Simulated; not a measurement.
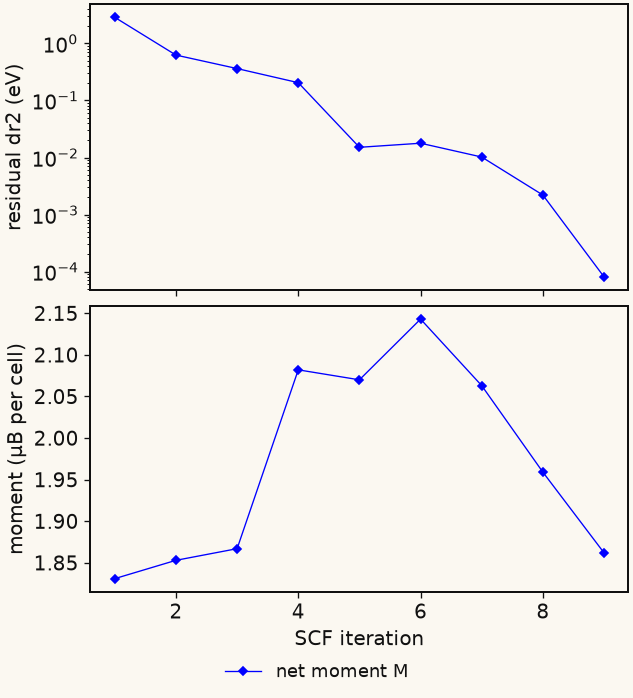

The plot shows the SCF iterations of a calculation: density residual dr2, magnetic moments. dr2 is the charge part; the magnetisation has a residual of its own.

TmZn (2 atoms in the cell), run with an electronic-structure code.

```
crystal:
  lattice:
    - [3.6609305293, 0.0, 0.0]
    - [0.0, 3.6609305293, 0.0]
    - [0.0, 0.0, 3.6609305293]
  atoms:
    - { symbol: Tm, position: [0.0, 0.0, 0.0], spin: 2.0 }
    - { symbol: Zn, position: [0.5, 0.5, 0.5] }
  symmetry: { detect: false }
basis:
  ecutwfc: 420
  ecutrho_ratio: 4
kpoints:
  mp_grid: { grid: [8, 8, 8] }
hamiltonian:
  xc: pbe
  hubbard: { sites: [{ species: Tm, l: f, u_eff: 6.0 }] }
scf:
  occupations: { method: gaussian, width: 0.05 }
  n_extra_bands: 2
output:
  forces: true
  stress: true
  write_density: true
  write_potential: true
  elf: true
  volumetric_format: npy
magnetization:
  spin_polarized: true
```

Launched with:
```bash
dft run input.yaml --threads 2 --pin off --max-ram 2662MiB --backend cpu --events-out ev --progress --plain --runs-dir out
```

Question: Was self-consistency reached?

Answer: It was still iterating, at step 9, when the time limit ended it. The residual is still falling at the last step (down to 8 × 10⁻⁵).

Question: What happens to the magnetisation?

Answer: The net moment goes from 1.8 to 1.9 μB per cell, though in an unconverged run this needn't be final.
